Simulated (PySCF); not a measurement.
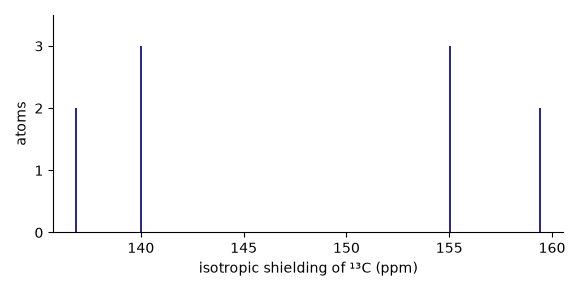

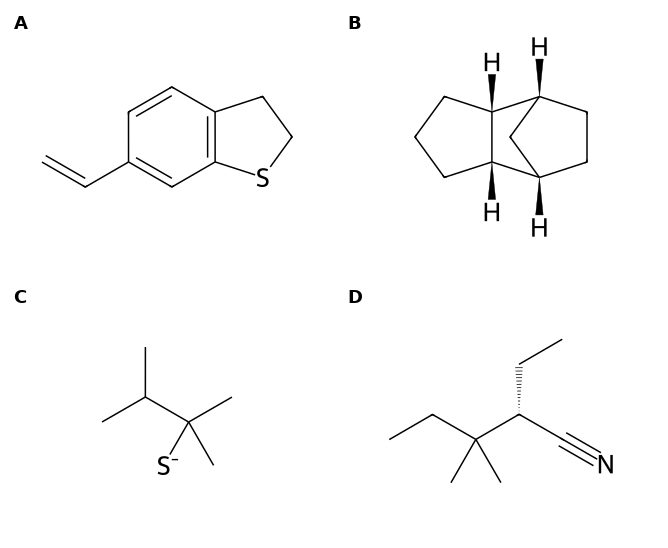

The sticks are computed shieldings of one of the molecules, for one fixed geometry (PBE0-D3(BJ)/def2-SVP) with near-equal lines merged to their mean. Low shielding means a high chemical shift. Method: GIAO PBE0/pcSseg-1 NMR shielding, non-relativistic, IEF-PCM chloroform (PySCF 2.14.0).

> Which molecule gives this pattern?

B, `C1C[C@@H]2[C@@H]3CC[C@@H](C3)[C@@H]2C1`. Its 10 C atoms give lines at 136.9 (2 atoms), 140.0 (3 atoms), 155.0 (3 atoms), 159.4 (2 atoms) ppm.

Timing: 4 timed runs behind this (PBE0/pcSseg-1 NMR shielding; inputs of 20 to 27 atoms) needed 29 to 68 s of wall time each, on one thread (processor not recorded).
